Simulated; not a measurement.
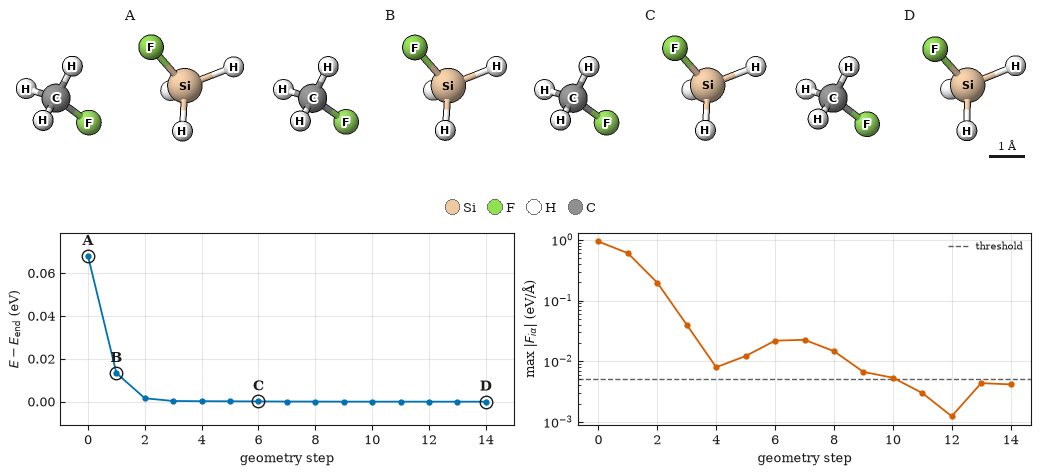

Frames of a relaxation of CH$_{6}$F$_{2}$Si, marked on the history of the run. Style: ball-and-stick. Shown at a tilt.

The calculation used an electronic-structure code, RKS PBE0-D4/def2-TZVP.

Input
```yaml
crystal:
  periodic: [false, false, false]
  atoms:
    - {symbol: Si, position_ang: [-0.094998, -0.047164, -1.864139]}
    - {symbol: F, position_ang: [-0.572839, 1.198981, -0.898448]}
    - {symbol: H, position_ang: [-0.278245, 0.417088, -3.282502]}
    - {symbol: H, position_ang: [-0.964557, -1.240560, -1.613862]}
    - {symbol: H, position_ang: [1.353346, -0.341554, -1.620448]}
    - {symbol: C, position_ang: [0.103887, 0.043736, 1.894894]}
    - {symbol: F, position_ang: [0.277370, -0.936078, 0.925280]}
    - {symbol: H, position_ang: [1.073715, 0.241605, 2.399892]}
    - {symbol: H, position_ang: [-0.634182, -0.306841, 2.647727]}
    - {symbol: H, position_ang: [-0.263396, 0.970888, 1.411506]}
basis:
  gaussian: {orbitals: def2-TZVP}
hamiltonian: {xc: pbe0, dispersion: d4}
relax: {f_tol: 0.005, max_steps: 200}
```

Launched with:
```bash
dft run in.yaml --threads 4 --pin off --events-out ev --progress --plain --max-ram 9574MiB
```

What happens along the run?

The largest move after the best rigid fit is that of H8, 0.15 Å. Largest moves by element: H 0.15 Å, F 0.14 Å, C 0.08 Å, Si 0.08 Å. Among the contacts that change: Si1–F2 1.647 → 1.605 Å, Si1–H3 1.504 → 1.484 Å, C6–H10 1.108 → 1.090 Å, C6–F7 1.389 → 1.382 Å. Over 14 geometry steps the energy falls by 0.068 eV. The largest force component goes from 0.94 to 0.0041 eV/Å. Cost: 27 s on 4 threads of Arm Neoverse V1, with other jobs on the host. From step 0 to 1: H10 moves most (0.12 Å), energy −0.055 eV. From step 1 to 6: H4 moves most (0.05 Å), energy −0.013 eV. From step 6 to 14: F7 moves most (0.09 Å), energy 0.000 eV.

```tsv
step	E − E(0), eV	largest force component, eV/Å
0	0.0000	0.9382
1	-0.0547	0.6031
2	-0.0664	0.1964
3	-0.0677	0.0399
4	-0.0678	0.0080
5	-0.0678	0.0122
6	-0.0679	0.0218
7	-0.0679	0.0225
8	-0.0679	0.0146
9	-0.0680	0.0067
10	-0.0680	0.0053
11	-0.0680	0.0030
12	-0.0680	0.0012
13	-0.0680	0.0044
14	-0.0680	0.0041
```

Limits of the set-up: the start holds two separate molecules, 2.3 Å apart at their closest, whose relative position is a soft coordinate.
